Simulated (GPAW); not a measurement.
# Collinear magnetic orders of 1 ML Fe on Re(0001), fcc site, 3 substrate layers with GPAW, part 2 of 2

A self-consistent run ends on one state, which hangs on the start. Several orders of 1 ML Fe on Re(0001), fcc site, 3 substrate layers are started in GPAW and their energies compared.

GPAW 26.7.0; PBE; plane waves with GPAW's PAW setups, scalar-relativistic.

So far. Step 2 (Run 1 (ferro +)): After 28 cycles the largest moment stands at 2.54 μB.

### Step 3. Run 2 (antiferro q=(0,1/2,0) +-)

An opposed order shows whether the pairs that it reverses prefer unlike signs.

The cell is doubled to 8 atoms to hold this order. Its mesh is chosen so that both cells sample the same points.

Input file order2.py:

```python
import json
import numpy as np
from ase import Atoms
from ase.parallel import paropen, parprint
from gpaw import GPAW

atoms = Atoms(['Re', 'Re', 'Re', 'Re', 'Re', 'Re', 'Fe', 'Fe'],
    cell=[[2.7608, 0.0, 0.0],
         [-2.7608, 4.781846, 0.0],
         [0.0, 0.0, 20.563204]],
    scaled_positions=[[0.0, 0.0, 0.340414],
         [0.0, 0.5, 0.340414],
         [0.666667, 0.1666665, 0.448816],
         [0.666667, 0.6666665, 0.448816],
         [0.0, 0.0, 0.557219],
         [0.0, 0.5, 0.557219],
         [0.333333, 0.3333335, 0.659586],
         [0.333333, 0.8333335, 0.659586]],
    pbc=True,
    magmoms=[0.0, 0.0, 0.0, 0.0, 0.0, 0.0, 2.8, -2.8])
atoms.calc = GPAW(mode={'name': 'pw', 'ecut': 500},
    xc='PBE',
    kpts={'size': (14, 7, 1), 'gamma': True},
    occupations={'name': 'fermi-dirac', 'width': 0.05},
    convergence={'density': 1e-05, 'energy': 1e-05},
    maxiter=250,
    symmetry={'tolerance': 1e-4},
    txt='order2.txt')
e = atoms.get_potential_energy(force_consistent=True)
res = {'free_energy': e, 'energy_sigma0': atoms.get_potential_energy(), 'fermi_energy': atoms.calc.get_fermi_level()}
res['moments'] = atoms.get_magnetic_moments().tolist()
res['total'] = atoms.get_magnetic_moment()
parprint('site moments (muB):', np.round(res['moments'], 3))
parprint(f"total moment: {res['total']:.3f} muB")
parprint(f'free energy: {e:.6f} eV')
atoms.calc.write('order2.gpw')
with paropen('results.json', 'w') as f:
    json.dump(res, f)
```

The run is started by

```sh
$ OMP_NUM_THREADS=1 mpirun -n 4 gpaw python order2.py > order2.log
```

Numbers of over 12 decimals in the logs are rounded to 6 here.

The program printed:

```text
site moments (muB): [-0.025  0.025 -0.017  0.017  0.018 -0.018  2.527 -2.527]
total moment: -0.000 muB
free energy: -83.066379 eV

--- order2.txt ---
Input parameters:
  mode=PW(ecut=500),
  convergence={'density': 1e-05, 'energy': 1e-05},
  kpts=MonkhorstPack(size=(14, 7, 1), gamma=True),
  maxiter=250,
  occupations=Occupations(name='fermi-dirac', width=0.05),
  symmetry=Symmetry(tolerance=0.0001),
  xc=XC(name='PBE')

Diagonalizing LCAO Hamiltonian
Converting LCAO to pw mode

          Fe
            Fe

         Re

           Re
             Re
               Re

         Re
           Re

Atoms  # Å, Bohr magnetons
|   | symbol |         x |        y |         z |    initial magnetic moments |
|---|--------|-----------|----------|-----------|-----------------------------|
| 0 |     Re |  0.000000 | 0.000000 |  7.000003 | ( 0.0000,  0.0000,  0.0000) |
| 1 |     Re | -1.380400 | 2.390923 |  7.000003 | ( 0.0000,  0.0000,  0.0000) |
| 2 |     Re |  1.380401 | 0.796974 |  9.229095 | ( 0.0000,  0.0000,  0.0000) |
| 3 |     Re |  0.000001 | 3.187897 |  9.229095 | ( 0.0000,  0.0000,  0.0000) |
| 4 |     Re |  0.000000 | 0.000000 | 11.458208 | ( 0.0000,  0.0000,  0.0000) |
| 5 |     Re | -1.380400 | 2.390923 | 11.458208 | ( 0.0000,  0.0000,  0.0000) |
| 6 |     Fe | -0.000001 | 1.593949 | 13.563201 | ( 0.0000,  0.0000,  2.8000) |
| 7 |     Fe | -1.380401 | 3.984872 | 13.563201 | ( 0.0000,  0.0000, -2.8000) |

Unit cell  # Å
| periodic |         x |        y |         z |   lengths |     angles |
|----------|-----------|----------|-----------|-----------|------------|
|      yes |  2.760800 | 0.000000 |  0.000000 |  2.760800 |  90.000000 |
|      yes | -2.760800 | 4.781846 |  0.000000 |  5.521600 |  90.000000 |
|      yes |  0.000000 | 0.000000 | 20.563204 | 20.563204 | 119.999999 |

Number of symmetries: 1

BZ-sampling:
  Number of BZ points: 98
  Number of IBZ points: 50

  Monkhorst-Pack size: [14, 7, 1]
  Monkhorst-Pack shift: [0.035714, 0.0, 0.0]

Plane wave coefficients: 6978
Cutoff: 500.0 eV

Spin-components: 2 (collinear spins)
Bands:           61
Projectors:      48
Spin-degeneracy: 1
Datatype:        complex128

Parallelization:
  kpt:    4
  domain: 1
  band:   1

Density:
  Valence electrons: 94.0
  Components: 2
  Grid points: [ 15  30 108]
  Charge: 0.0  # |e|

Potential:
  Grid points: [ 15  30 108]

[... setups left out ...]
Reference energy: -2791364.242294  # eV

eigensolver:
  PPCG
  Converge bands: occupied
  niter=2

density mixing:
  MSR1-Mixer
  Pratt-step length: 0.05
  Maximum mixing coefficient: 0.75
  Old densities: 10
  SVD Regularization: 0.005
  Good broyden scale: 1.0
  Trust region scale: 1.0
  Backstep threshold: 4.0
  History deletion threshold: 6.0
  Fourier metric: weight=20.0, sigma=0.015

occupation numbers:
  Fermi-Dirac:
    width: 0.0500  # eV

poisson solver:
  ecut: 4000.0  # eV

xc functional:
  name: PBE with 2 nearest neighbor stencil

convergence criteria:
- Maximum integral of absolute [dens]ity change: 1e-05 electrons / valence electron
- Maximum [total energy] change in last 3 cyles: 1e-05 eV / valence electron
- Maximum integral of absolute [eigenst]ate change: 4e-08 eV^2 / valence electron
maximum number of iterations: 250

SCF iterations
|iter     |      energy | eigst |  dens |  magmom |
|---------|-------------|-------|-------|---------|
|iter:   1|       0s |  -86.533866 | +0.39 |       |  +0.0000|
|iter:   2|       6s | -100.956501 | -0.27 | -0.92 |  +0.0000|
|iter:   3|      13s |  -84.776277 | -0.73 | -0.73 |  +0.0000|
|iter:   4|      19s |  -84.395955 | -1.48 | -1.14 |  +0.0000|
|iter:   5|      25s |  -83.766714 | -1.74 | -1.09 |  +0.0000|
|iter:   6|      31s |  -83.467807 | -1.78 | -1.25 |  +0.0000|
|iter:   7|      38s |  -83.152058 | -2.00 | -1.32 |  +0.0000|
|iter:   8|      44s |  -83.053096 | -1.98 | -1.38 |  +0.0000|
|iter:   9|      51s |  -82.925663 | -2.22 | -1.47 |  +0.0000|
|iter:  10|      57s |  -82.901779 | -2.36 | -1.59 |  +0.0000|
[... 13 iterations left out ...]
|iter:  24|     146s |  -83.026909c| -4.92 | -2.88 |  -0.0000|
|iter:  25|     152s |  -83.026910c| -6.10 | -4.23 |  -0.0001|
|iter:  26|     159s |  -83.026913c| -6.59 | -4.44 |  -0.0001|
|iter:  27|     165s |  -83.026913c| -6.88 | -4.56 |  -0.0001|
|iter:  28|     172s |  -83.026906c| -7.13 | -4.68 |  -0.0001|
|iter:  29|     178s |  -83.026919c| -7.36 | -4.58 |  -0.0000|
|iter:  30|     185s |  -83.026913c| -7.45c| -4.62 |  -0.0000|
|iter:  31|     191s |  -83.026910c| -7.66c| -4.97 |  -0.0000|
|iter:  32|     196s |  -83.026912c| -7.77c| -4.72 |  -0.0000|
|iter:  33|     199s |  -83.026913c| -8.04c| -5.58c|  -0.0000|

Converged in 33 steps
Energy contributions relative to reference atoms: (reference = -2791364.242294)

Energy contributions:
  Kinetic:           5.071670
  Coulomb:         -16.554698
  Zero:              0.463143
  External:          0.000000
  Xc:              -71.967562
  Entropy:          -0.078931
  Spinorbit:         0.000000
  ----------------------------
  Free energy:     -83.066379
  Extrapolated:    -83.026913

dipole moment: (22.159141, -34.738914, 0.068199)  # |e|*Ang

Total magnetic moment: (0.000000, 0.000000, -0.000010)

Local magnetic moments
|        x |        y |         z |
|----------|----------|-----------|
| 0.000000 | 0.000000 | -0.025072 |  # Re   0
| 0.000000 | 0.000000 |  0.025071 |  # Re   1
| 0.000000 | 0.000000 | -0.016612 |  # Re   2
| 0.000000 | 0.000000 |  0.016612 |  # Re   3
| 0.000000 | 0.000000 |  0.018414 |  # Re   4
| 0.000000 | 0.000000 | -0.018416 |  # Re   5
| 0.000000 | 0.000000 |  2.526533 |  # Fe   6
| 0.000000 | 0.000000 | -2.526537 |  # Fe   7

Fermi level: 2.868
Eigenvalues  # (at kpt = [0.000, 0.000, 0.000])
| band index |      eig [eV] | occ [0-1] |      eig [eV] | occ [0-1] |
|------------|---------------|-----------|---------------|-----------|
|          0 |       -39.557 |     1.000 |       -39.557 |     1.000 |
|        ... |               |           |               |           |
|         38 |         1.319 |     1.000 |         1.319 |     1.000 |
|         39 |         1.677 |     1.000 |         1.677 |     1.000 |
|         40 |         1.719 |     1.000 |         1.719 |     1.000 |
|         41 |         1.894 |     1.000 |         1.894 |     1.000 |
|         42 |         1.934 |     1.000 |         1.934 |     1.000 |
|         43 |         2.128 |     1.000 |         2.128 |     1.000 |
|         44 |         2.375 |     1.000 |         2.375 |     1.000 |
|         45 |         2.530 |     0.999 |         2.530 |     0.999 |
|         46 |         2.899 |     0.351 |         2.899 |     0.351 |
|         47 |         3.042 |     0.030 |         3.042 |     0.030 |
|         48 |         3.377 |     0.000 |         3.377 |     0.000 |
|         49 |         3.401 |     0.000 |         3.401 |     0.000 |
|         50 |         3.683 |     0.000 |         3.683 |     0.000 |
|         51 |         3.813 |     0.000 |         3.813 |     0.000 |
|         52 |         3.930 |     0.000 |         3.930 |     0.000 |
|         53 |         3.985 |     0.000 |         3.985 |     0.000 |
|        ... |               |           |               |           |
|         60 |         6.005 |     0.000 |         6.005 |     0.000 |

No gap
No difference between direct/indirect transitions
```

It took 3.5 min on 4 MPI ranks of AMD EPYC 9R45, shared host; peak memory 2 GiB; 14 min of CPU time.

Spin moment in the augmentation sphere by atom:

```
atom  spin moment in the augmentation sphere (μB)
 Re1                                        -0.03
 Re2                                         0.03
 Re3                                        -0.02
 Re4                                         0.02
 Re5                                         0.02
 Re6                                        -0.02
 Fe7                                         2.53
 Fe8                                        -2.53
```

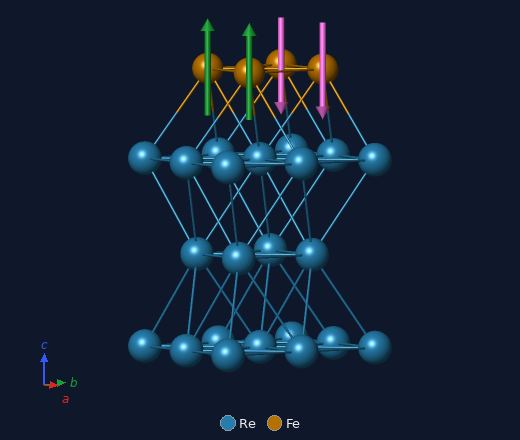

Spin moment in the augmentation sphere as arrows, the longest 2.53 μB. Up and down stand for the sign. Arrows give size and sign along the axis of quantisation, drawn up and down the page. The two directions have two colours. 2×1×1 cells are drawn. Some periodic images of atoms are drawn too.

Read from the output:

```yaml
magnetization: 0 μB
final_state: antiferromagnetic
```

It lies 131 meV a seeded atom under the first start, and its largest moment is 2.53 μB against 2.54 μB.

### Step 4. Run 3 (no spin polarisation)

This run holds no moments, which gives a state to set the others against.

Input file nospin.py:

```python
import json
import numpy as np
from ase import Atoms
from ase.parallel import paropen, parprint
from gpaw import GPAW

atoms = Atoms(['Re', 'Re', 'Re', 'Fe'],
    cell=[[2.7608, 0.0, 0.0],
         [-1.3804, 2.390923, 0.0],
         [0.0, 0.0, 20.563204]],
    scaled_positions=[[0.0, 0.0, 0.340414],
         [0.666667, 0.333333, 0.448816],
         [0.0, 0.0, 0.557219],
         [0.333333, 0.666667, 0.659586]],
    pbc=True)
atoms.calc = GPAW(mode={'name': 'pw', 'ecut': 500},
    xc='PBE',
    kpts={'size': (14, 14, 1), 'gamma': True},
    occupations={'name': 'fermi-dirac', 'width': 0.05},
    convergence={'density': 1e-05, 'energy': 1e-05},
    maxiter=250,
    symmetry={'tolerance': 1e-4},
    txt='nospin.txt')
e = atoms.get_potential_energy(force_consistent=True)
res = {'free_energy': e, 'energy_sigma0': atoms.get_potential_energy(), 'fermi_energy': atoms.calc.get_fermi_level()}
parprint(f'free energy: {e:.6f} eV')
atoms.calc.write('nospin.gpw')
with paropen('results.json', 'w') as f:
    json.dump(res, f)
```

The run is started by

```sh
$ OMP_NUM_THREADS=1 mpirun -n 4 gpaw python nospin.py > nospin.log
```

The program printed:

```text
free energy: -41.165517 eV

--- nospin.txt ---
Input parameters:
  mode=PW(ecut=500),
  convergence={'density': 1e-05, 'energy': 1e-05},
  kpts=MonkhorstPack(size=(14, 14, 1), gamma=True),
  maxiter=250,
  occupations=Occupations(name='fermi-dirac', width=0.05),
  symmetry=Symmetry(tolerance=0.0001),
  xc=XC(name='PBE')

Diagonalizing LCAO Hamiltonian
Converting LCAO to pw mode

        Fe

       Re

           Re

[...]
|          0 |       -39.596 |     2.000 |
|        ... |               |           |
|         17 |         1.189 |     2.000 |
|         18 |         1.189 |     2.000 |
|         19 |         1.681 |     2.000 |
|         20 |         1.790 |     2.000 |
[...]
|         29 |         3.743 |     0.000 |
|         30 |         5.105 |     0.000 |
|         31 |         5.105 |     0.000 |
|         32 |         5.926 |     0.000 |

No gap
No difference between direct/indirect transitions

[key lines of the parts left out:]
Free energy:     -41.165517
Converged in 22 steps
dipole moment: (-7.921346, -17.394088, 0.034824)  # |e|*Ang
Fermi level: 2.821
```

Elapsed: 12 s, on 4 MPI ranks; peak memory 0.87 GiB.

This step gave:

```yaml
final_state: non-magnetic (no spin polarisation)
```

It lies 237 meV a seeded atom over the first start.

### Step 5. The states side by side

These are free energies at a smearing of 0.05 eV, so its entropy term is in the differences. They are divided by the number of seeded atoms, so that cells of unlike size compare. Wavevectors q in the names are fractions of the reciprocal vectors of the first run's cell.

Orders:

```
                   start        final state  typed order kept  energy over the lowest (meV a seeded atom)  largest site moment (μB)  net moment (μB a primitive cell)  mesh matched  CPU time (s)
                 ferro +      ferromagnetic               yes                                       130.5                     2.542                             2.315           yes         90.99
antiferro q=(0,1/2,0) +-  antiferromagnetic               yes                                           0                     2.527                                 0           yes         846.6
    no spin polarisation       non-magnetic                 -                                       367.7                         0                                 0           yes         47.76
```

### Step 6. What came out

- lowest state found: antiferromagnetic (typed antiferro q=(0,1/2,0) +-)
- largest site moment: 2.53 μB
- next state: ferromagnetic, 131 meV a seeded atom higher
- energy gained by spin polarisation: 368 meV a seeded atom

In words: The lowest state found is antiferromagnetic, reached from the start antiferro q=(0,1/2,0) +-, with moments up to 2.53 μB. The next state costs 131 meV a seeded atom. Only 3 starts are shown; other collinear patterns, canted and longer-period orders are not.

[Logs and program files are shortened in this print: banners, set-up blocks, solver, clock and traceback lines can be left out without a mark of their own.]

[Logs are printed without paths, hosts, clocks, repeated set-up lines and the standing remarks that a program may print on its own settings, such as how far it seeks lower states.]

[Hosts, paths, dates, database ids (printed as entryN), source tags and the programs' standing remarks are cut or masked in the printed files.]

[Where a cell is said to come from a database of computed structures, the database is the Materials Project.]
